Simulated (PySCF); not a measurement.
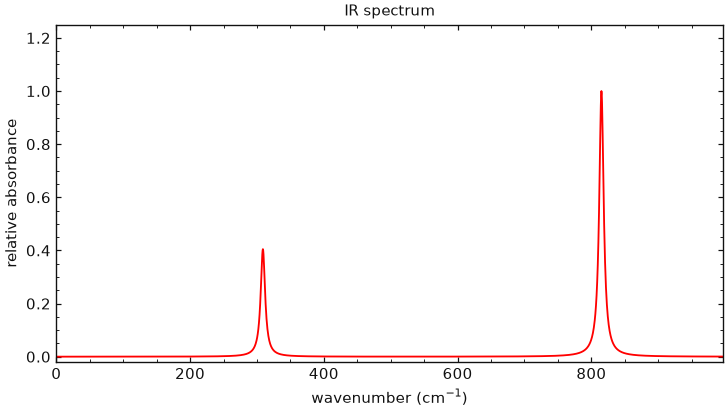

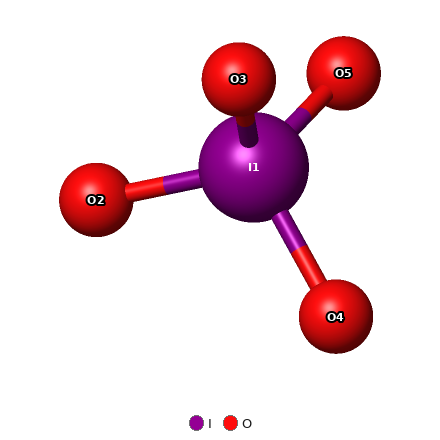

Infrared spectrum of IO₄⁻, singlet (point group Td). Unscaled harmonic wavenumbers and double-harmonic intensities, PBE0/def2-SVPD (ECP) in PySCF, isolated molecule. The structure is the lowest point that the starts tried gave, with the shape that electron-pair counting expects. Degenerate modes count as one line, with their intensities summed. Lorentzian lines of 8 cm⁻¹ full width. Close modes add up in the curve.

**Which modes are missing from the spectrum (below 0.05 km/mol)?**

245.7 cm⁻¹ (e) and 769.4 cm⁻¹ (a1).

**List the modes.**

| cm⁻¹ | km/mol | symmetry |
| --- | --- | --- |
| 245.7 | 0.0 | e (×2) |
| 308.9 | 154.6 | t2 (×3) |
| 769.4 | 0.0 | a1 |
| 815.1 | 382.0 | t2 (×3) |

Note: double-zeta basis on some or all atoms.
